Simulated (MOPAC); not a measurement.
# Run report: SiClF2, geometry relaxation

- system: SiClF2, multiplicity 2
- method: MNDO, unrestricted (MOPAC 23.2.5)

The atoms were displaced at random from an optimised geometry.

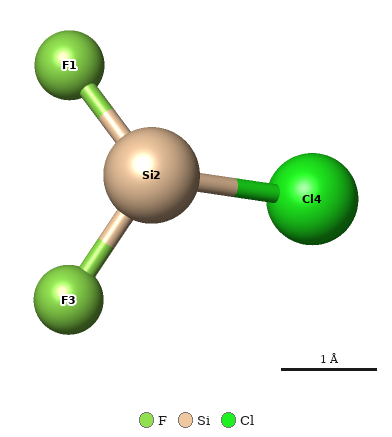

**Figure 1.** The structure as given in the input (ball-and-stick view, seen at a tilt; atoms are numbered from 1 in the order of the input). Bond lengths as drawn: Cl–Si 2.03 Å and F–Si 1.58 to 1.59 Å.

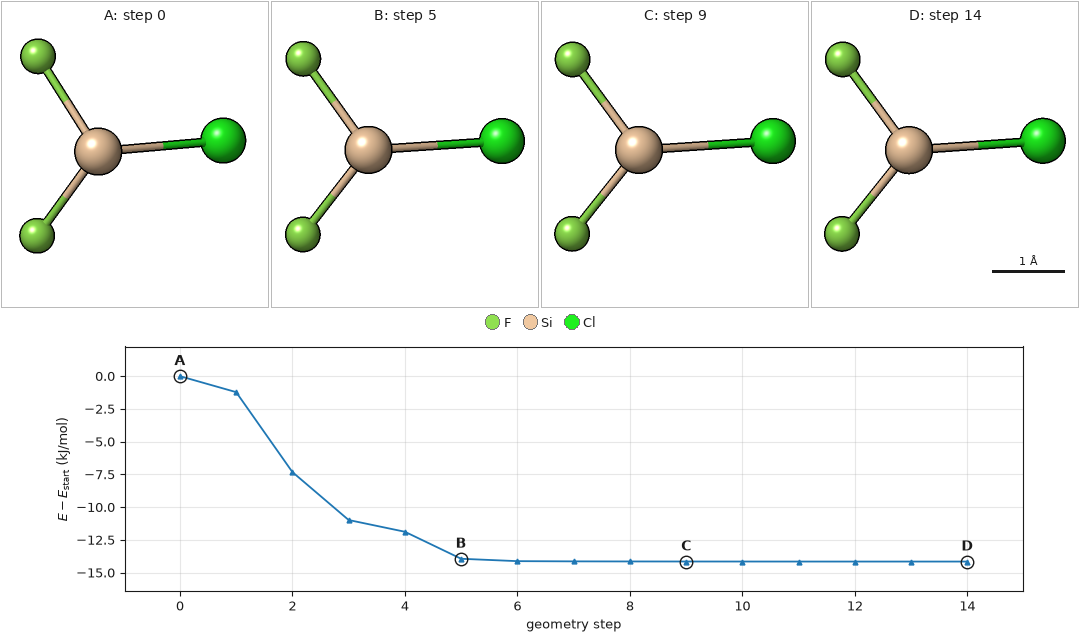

**Figure 2.** Frames of the relaxation (ball-and-stick view, seen at a tilt) above the curves, on which the letters mark them (steps are counted from 0).

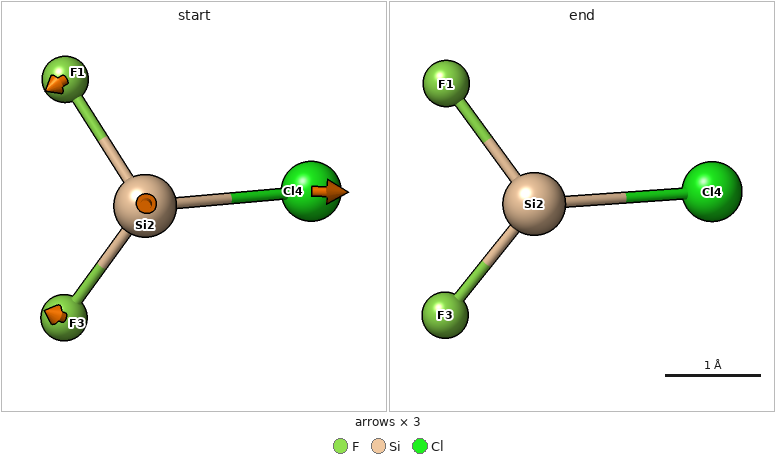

**Figure 3.** Before (left) and after (right) the relaxation, at one scale (ball-and-stick view, seen at a tilt). The orange arrows give the displacements, magnified 3 times. Cl4 moves most after the best rigid fit: 0.14 Å. Largest moves by element: Cl 0.14 Å, F 0.09 Å, Si 0.09 Å. Among the contacts that change: Si2–Cl4 2.028 → 2.096 Å, F1–Si2 1.593 → 1.574 Å. Among the angles that change: F1–Si2–Cl4 108.4° → 116.3°, F3–Si2–Cl4 109.2° → 116.3°, F1–Si2–F3 106.3° → 103.1°. Over 14 geometry steps the energy falls by 14.1 kJ/mol. The largest force component goes from 1.2 to 0.00015 eV/Å. (Atoms are counted from 1 in the order of the input.)

The input that produced these results follows, with the program's output.

### The input (job.mop)
```
mndo disp gnorm=0.05 precise ef bonds cycles=300 aux(precision=6) threads=1
ClF2Si

F 1.304507 1 0.136723 1 0.792729 1
Si 0.217199 1 -0.324440 1 -0.276182 1
F -0.862978 1 -1.151066 1 0.521239 1
Cl -0.653457 1 1.330670 1 -1.060666 1
```

Launch command:
```bash
mopac job.mop
```

### What the program printed
```
MOPAC v23.2.5
MNDO CALCULATION RESULTS

 *  MNDO       - The MNDO Hamiltonian to be used
 *  PRECISE    - TIGHTER CRITERIA TO BE USED
 *  EF         - USE EF ROUTINE FOR MINIMUM SEARCH
 *  THREADS=1  - MULTI-THREADING NOT USED
 *  CYCLES=    - DO A MAXIMUM OF 300 STEPS
 *  GNORM      - EXIT WHEN GRADIENT NORM DROPS BELOW 0.050
 *  AUX        - OUTPUT AUXILIARY INFORMATION
 *  DISP       - PRINT DISPERSION AND HYDROGEN BOND ENERGIES
 *  BONDS      - FINAL BOND-ORDER MATRIX TO BE PRINTED
mndo disp gnorm=0.05 precise ef bonds cycles=300 aux(precision=6) threads=1
 ClF2Si

   ATOM   CHEMICAL          X               Y               Z
  NUMBER   SYMBOL      (ANGSTROMS)     (ANGSTROMS)     (ANGSTROMS)

     1       F          1.30450700  *   0.13672300  *   0.79272900  *
     2      Si          0.21719900  *  -0.32444000  *  -0.27618200  *
     3       F         -0.86297800  *  -1.15106600  *   0.52123900  *
     4      Cl         -0.65345700  *   1.33067000  *  -1.06066600  *

          CARTESIAN COORDINATES

    NO.       ATOM           X           Y           Z

     1         F          1.3045      0.1367      0.7927
     2        Si          0.2172     -0.3244     -0.2762
     3         F         -0.8630     -1.1511      0.5212
     4        Cl         -0.6535      1.3307     -1.0607

           Empirical Formula: F2 Si Cl  =     4 atoms

      MOLECULAR POINT GROUP   :   Cs

          UHF CALCULATION, NO. OF ALPHA ELECTRONS =   13
                           NO. OF BETA  ELECTRONS =   12

          Geometry optimization using EF

          DIAGONAL MATRIX USED AS START HESSIAN

 CYCLE:     1 TIME:   0.008 TIME LEFT:  2.00D  GRAD.:    54.429 HEAT: -196.9218
 CYCLE:     2 TIME:   0.008 TIME LEFT:  2.00D  GRAD.:    82.231 HEAT: -197.2130
 CYCLE:     3 TIME:   0.000 TIME LEFT:  2.00D  GRAD.:    42.266 HEAT: -198.6711
 CYCLE:     4 TIME:   0.008 TIME LEFT:  2.00D  GRAD.:    25.850 HEAT: -199.5457
 CYCLE:     5 TIME:   0.000 TIME LEFT:  2.00D  GRAD.:    33.686 HEAT: -199.7600
 CYCLE:     6 TIME:   0.000 TIME LEFT:  2.00D  GRAD.:     6.838 HEAT: -200.2527
 CYCLE:     7 TIME:   0.008 TIME LEFT:  2.00D  GRAD.:     2.332 HEAT: -200.2961
 CYCLE:     8 TIME:   0.000 TIME LEFT:  2.00D  GRAD.:     1.020 HEAT: -200.3001
 CYCLE:     9 TIME:   0.000 TIME LEFT:  2.00D  GRAD.:     0.613 HEAT: -200.3017
 CYCLE:    10 TIME:   0.008 TIME LEFT:  2.00D  GRAD.:     0.536 HEAT: -200.3025
 CYCLE:    11 TIME:   0.000 TIME LEFT:  2.00D  GRAD.:     0.424 HEAT: -200.3030
 CYCLE:    12 TIME:   0.008 TIME LEFT:  2.00D  GRAD.:     0.253 HEAT: -200.3034
 CYCLE:    13 TIME:   0.000 TIME LEFT:  2.00D  GRAD.:     0.132 HEAT: -200.3035
 CYCLE:    14 TIME:   0.000 TIME LEFT:  2.00D  GRAD.:     0.060 HEAT: -200.3036
 CYCLE:    15 TIME:   0.000 TIME LEFT:  2.00D  GRAD.:     0.007 HEAT: -200.3036

     GRADIENT =  0.00651 IS LESS THAN CUTOFF =  0.05000

 -------------------------------------------------------------------------------
 mndo disp gnorm=0.05 precise ef bonds cycles=300 aux(precision=6) threads=1
 ClF2Si

     GEOMETRY OPTIMISED USING EIGENVECTOR FOLLOWING (EF).
     SCF FIELD WAS ACHIEVED

                              MNDO CALCULATION

          FINAL HEAT OF FORMATION =       -200.30356 KCAL/MOL =    -838.07011 KJ/MOL

          TOTAL ENERGY            =     -32414.05113 KCAL/MOL = ELECTRONIC ENERGY + CORE-CORE REPULSION
          ENERGY OF ATOMS         =      32213.74757 KCAL/MOL
                              SUM =       -200.30356 KCAL/MOL
          DISPERSION ENERGY       =          0.00000 KCAL/MOL
                              SUM =       -200.30356 KCAL/MOL = FINAL HEAT OF FORMATION

          TOTAL ENERGY            =      -1405.60629 EV
          ELECTRONIC ENERGY       =      -2705.76628 EV
          CORE-CORE REPULSION     =       1300.15999 EV
          COSMO AREA              =        104.84 SQUARE ANGSTROMS
          COSMO VOLUME            =         92.14 CUBIC ANGSTROMS

          GRADIENT NORM           =          0.00651          =       0.00325 PER ATOM
          IONIZATION POTENTIAL    =          9.891327 EV
          ALPHA SOMO LUMO (EV)    =         -9.891 -0.398
          BETA  SOMO LUMO (EV)    =        -12.799 -1.439
          NO. OF ALPHA ELECTRONS  =         13
          NO. OF BETA  ELECTRONS  =         12
          MOLECULAR WEIGHT        =        101.5353         POINT GROUP:  Cs

          MOLECULAR DIMENSIONS (Angstroms)

            Atom       Atom       Distance
           Cl     4    F     1     3.12949
            F     3   Cl     4     2.26619
           Si     2    F     1     0.50152

          SCF CALCULATIONS        =         17

          WALL-CLOCK TIME         =      0.055 SECONDS
          COMPUTATION TIME        =      0.039 SECONDS

   ATOM   CHEMICAL          X               Y               Z
  NUMBER   SYMBOL      (ANGSTROMS)     (ANGSTROMS)     (ANGSTROMS)

     1       F          1.31724231  *   0.03384116  *   0.82353531  *
     2      Si          0.18518025  *  -0.26626643  *  -0.22845331  *
     3       F         -0.79262475  *  -1.21451027  *   0.56087351  *
     4      Cl         -0.68578246  *   1.40064918  *  -1.15471210  *

                             CARTESIAN COORDINATES

   1    F        1.317242312     0.033841156     0.823535309
   2   Si        0.185180252    -0.266266431    -0.228453310
   3    F       -0.792624749    -1.214510270     0.560873506
   4   Cl       -0.685782461     1.400649178    -1.154712101

           Empirical Formula: F2 Si Cl  =     4 atoms

      MOLECULAR POINT GROUP   :   Cs

          ALPHA EIGENVALUES
 -46.12121 -42.72882 -24.99595 -17.99750 -17.34378 -17.26303 -16.75037 -15.82786
 -15.72212 -15.13972 -13.03733 -12.95737  -9.89133  -0.39842   2.58047   3.24617

           BETA EIGENVALUES
 -45.88940 -42.55001 -24.40860 -17.75347 -17.24279 -17.03325 -16.33442 -15.69970
 -15.63838 -14.58317 -12.84044 -12.79916  -1.43857   0.36310   3.34854   3.61528

              NET ATOMIC CHARGES AND DIPOLE CONTRIBUTIONS

  ATOM NO.   TYPE          CHARGE      No. of ELECS.   s-Pop       p-Pop
    1          F          -0.484048        7.4840     1.86323     5.62081
    2         Si           1.423208        2.5768     1.15634     1.42045
    3          F          -0.484048        7.4840     1.86323     5.62081
    4         Cl          -0.455112        7.4551     1.98755     5.46756
 DIPOLE           X         Y         Z       TOTAL
 POINT-CHG.     1.545    -2.137    -2.256     3.471
 HYBRID        -0.279     0.129     1.627     1.655
 SUM            1.267    -2.008    -0.630     2.456

          ATOMIC ORBITAL ELECTRON POPULATIONS

     Atom    s        px        py        pz
    1  F   1.86323   1.83333   1.94019   1.84729
    2 Si   1.15634   0.40545   0.40288   0.61213
    3  F   1.86323   1.86640   1.85832   1.89609
    4 Cl   1.98755   1.90266   1.67719   1.88772

                    (SZ)    =    0.500000
                    (S**2)  =    0.755533

          ATOMIC ORBITAL SPIN POPULATIONS

    Atom   Total    s     px     py     pz
         Atomic
    1  F  0.0314  0.008 -0.006  0.001  0.028
    2 Si  0.7079  0.394  0.031  0.027  0.256
    3  F  0.0314  0.008  0.004 -0.006  0.025
    4 Cl  0.2293  0.005  0.052  0.167  0.005

          BONDING CONTRIBUTION OF EACH ALPHA M.O.

  0.3430  0.2988  0.0531  0.2324  0.3046  0.2971  0.0877  0.0553  0.0700  0.1552
  0.0387  0.0157  0.1303 -0.6913 -0.6534 -0.7373

          BONDING CONTRIBUTION OF EACH BETA  M.O.

  0.4018  0.3174  0.0996  0.3113  0.3256  0.3440  0.2316  0.0641  0.0756  0.4883
  0.0483  0.0159 -0.6615 -0.6912 -0.6440 -0.7269

            (VALENCIES)   BOND ORDERS

     1  F     (0.852)     2 Si 0.775     3  F 0.025     4 Cl 0.017

     2 Si     (2.888)     1  F 0.775     3  F 0.775     4 Cl 0.596

     3  F     (0.852)     2 Si 0.775     1  F 0.025     4 Cl 0.017

     4 Cl     (0.829)     2 Si 0.596     1  F 0.017     3  F 0.017

 *                    *
 * JOB ENDED NORMALLY *
 *                    *

 TOTAL JOB TIME:             0.06 SECONDS

 == MOPAC DONE ==
```

### Trajectory as extended XYZ (Å, eV, eV/Å), 15 frames, from step=0 to step=14
```
4
Properties=species:S:1:pos:R:3:forces:R:3 step=0 energy=-8.53933
F     1.3045    0.1367    0.7927   -0.3446  -0.6300  -0.3383
Si    0.2172   -0.3244   -0.2762    0.6512  -0.2866   1.1945
F    -0.8630   -1.1511    0.5212    0.3036  -0.3021   0.1198
Cl   -0.6535    1.3307   -1.0607   -0.6102   1.2187  -0.9760
4
Properties=species:S:1:pos:R:3:forces:R:3 step=1 energy=-8.55196
F     1.2995    0.1166    0.7741    1.5404   0.2254   1.6939
Si    0.2307   -0.3334   -0.2243   -1.2637   0.4617  -2.1251
F    -0.8533   -1.1690    0.5182   -0.3000  -0.6746   0.6939
Cl   -0.6689    1.3666   -1.0909    0.0233  -0.0125  -0.2628
4
Properties=species:S:1:pos:R:3:forces:R:3 step=2 energy=-8.61519
F     1.3152    0.1006    0.8119   -0.3058  -0.4259  -0.2687
Si    0.2276   -0.3334   -0.2552   -0.8636   0.5089   0.7029
F    -0.8481   -1.1954    0.5530    0.9056   0.4135  -0.4535
Cl   -0.6814    1.3975   -1.1167    0.2639  -0.4965   0.0192
4
Properties=species:S:1:pos:R:3:forces:R:3 step=3 energy=-8.65312
F     1.3207    0.0896    0.8122   -0.4358  -0.3979  -0.3377
Si    0.2054   -0.3106   -0.2471    0.4364   0.5636   0.3409
F    -0.8333   -1.1851    0.5388    0.0322  -0.2538   0.2173
Cl   -0.6765    1.3778   -1.1137   -0.0328   0.0881  -0.2205
4
Properties=species:S:1:pos:R:3:forces:R:3 step=4 energy=-8.66241
F     1.3159    0.0606    0.8090    0.2975  -0.0193   0.3535
Si    0.2002   -0.2690   -0.2369   -0.6009  -0.8005   0.2287
F    -0.8226   -1.2014    0.5474    0.5377   0.3298  -0.2497
Cl   -0.6763    1.3740   -1.1267   -0.2343   0.4901  -0.3325
4
Properties=species:S:1:pos:R:3:forces:R:3 step=5 energy=-8.68378
F     1.3213    0.0446    0.8194    0.0673  -0.0308   0.1277
Si    0.1938   -0.2725   -0.2278   -0.1913  -0.0256  -0.1040
F    -0.8070   -1.2074    0.5524    0.1213   0.0274   0.0150
Cl   -0.6859    1.3931   -1.1460    0.0027   0.0290  -0.0387
4
Properties=species:S:1:pos:R:3:forces:R:3 step=6 energy=-8.68566
F     1.3226    0.0338    0.8251   -0.0730  -0.0221  -0.0376
Si    0.1883   -0.2659   -0.2270    0.0246   0.0098   0.0209
F    -0.7978   -1.2107    0.5563    0.0364   0.0042   0.0170
Cl   -0.6887    1.3976   -1.1538    0.0120   0.0081  -0.0003
4
Properties=species:S:1:pos:R:3:forces:R:3 step=7 energy=-8.68583
F     1.3213    0.0312    0.8256   -0.0313  -0.0005  -0.0118
Si    0.1876   -0.2644   -0.2267   -0.0017  -0.0002  -0.0086
F    -0.7952   -1.2116    0.5578    0.0180   0.0008   0.0118
Cl   -0.6890    1.3988   -1.1555    0.0150   0.0000   0.0086
4
Properties=species:S:1:pos:R:3:forces:R:3 step=8 energy=-8.68590
F     1.3197    0.0307    0.8255   -0.0062   0.0084  -0.0007
Si    0.1873   -0.2644   -0.2274   -0.0121  -0.0071  -0.0113
F    -0.7938   -1.2118    0.5588    0.0068  -0.0039   0.0063
Cl   -0.6886    1.3992   -1.1555    0.0116   0.0026   0.0057
4
Properties=species:S:1:pos:R:3:forces:R:3 step=9 energy=-8.68594
F     1.3183    0.0313    0.8252    0.0065   0.0100   0.0018
Si    0.1870   -0.2651   -0.2284   -0.0141  -0.0069  -0.0043
F    -0.7931   -1.2120    0.5597   -0.0001  -0.0073   0.0015
Cl   -0.6879    1.3996   -1.1551    0.0076   0.0042   0.0010
4
Properties=species:S:1:pos:R:3:forces:R:3 step=10 energy=-8.68596
F     1.3175    0.0323    0.8247    0.0078   0.0071   0.0001
Si    0.1866   -0.2658   -0.2289   -0.0108  -0.0028   0.0019
F    -0.7928   -1.2125    0.5602   -0.0020  -0.0075  -0.0007
Cl   -0.6871    1.3999   -1.1547    0.0050   0.0032  -0.0013
4
Properties=species:S:1:pos:R:3:forces:R:3 step=11 energy=-8.68598
F     1.3168    0.0340    0.8237    0.0027   0.0000  -0.0030
Si    0.1857   -0.2667   -0.2291   -0.0018   0.0038   0.0076
F    -0.7926   -1.2138    0.5610   -0.0016  -0.0039  -0.0020
Cl   -0.6859    1.4005   -1.1543    0.0008   0.0002  -0.0026
4
Properties=species:S:1:pos:R:3:forces:R:3 step=12 energy=-8.68598
F     1.3170    0.0339    0.8236    0.0008  -0.0003  -0.0019
Si    0.1854   -0.2665   -0.2288   -0.0005   0.0023   0.0040
F    -0.7926   -1.2142    0.5609   -0.0007  -0.0018  -0.0010
Cl   -0.6858    1.4006   -1.1545    0.0004  -0.0002  -0.0012
4
Properties=species:S:1:pos:R:3:forces:R:3 step=13 energy=-8.68598
F     1.3174    0.0338    0.8235   -0.0006   0.0000   0.0008
Si    0.1851   -0.2662   -0.2283    0.0002  -0.0009  -0.0018
F    -0.7926   -1.2146    0.5608    0.0006   0.0009   0.0005
Cl   -0.6858    1.4007   -1.1548   -0.0002   0.0001   0.0005
4
Properties=species:S:1:pos:R:3:forces:R:3 step=14 energy=-8.68599
F     1.3172    0.0338    0.8235    0.0000  -0.0001  -0.0001
Si    0.1852   -0.2663   -0.2285   -0.0001   0.0001   0.0002
F    -0.7926   -1.2145    0.5609    0.0001   0.0000   0.0000
Cl   -0.6858    1.4006   -1.1547    0.0000   0.0000  -0.0001
```

### Results in brief

- outcome: converged
- total energy: −51.655078 hartree
- dispersion energy: 0.000000 hartree
- heat of formation: −200.30 kcal/mol
- basis functions: 16
- largest force: 0.000 eV/Å
- ⟨S²⟩: 0.756
- dipole moment: 2.46 D
- hardware: 1 thread of Arm Neoverse N1, 16 GiB of memory available, shared host
- peak memory: 0.072 GiB

MOPAC's energies along a path are heats of formation.
